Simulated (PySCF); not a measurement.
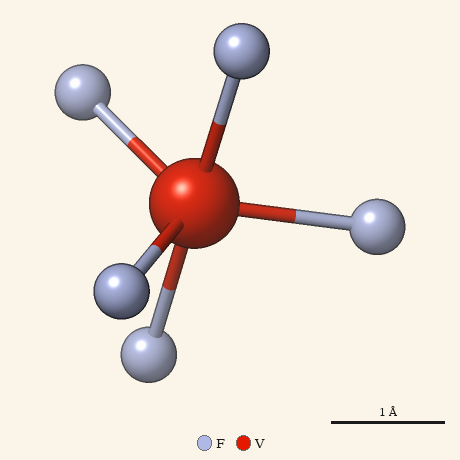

Ball-and-stick drawing of a structure.

The species is neutral and a spin singlet. The computed structure is the end point of a PBE0-D3(BJ)/def2-SVP optimisation. No frequency run is at hand to confirm it as a minimum.

What does the picture show?

Formula VF5. Its SMILES string is `[F][V]([F])([F])([F])[F]`. Coordination: 1 V trigonal bipyramidal.

Time and hardware: the PBE0-D3(BJ)/def2-SVP geometry optimisation behind this (6 atoms in its input) took 51 s of wall time on one thread of Arm Neoverse N1, with a peak memory of 0.4 GiB. The host was shared, so the time is rough.
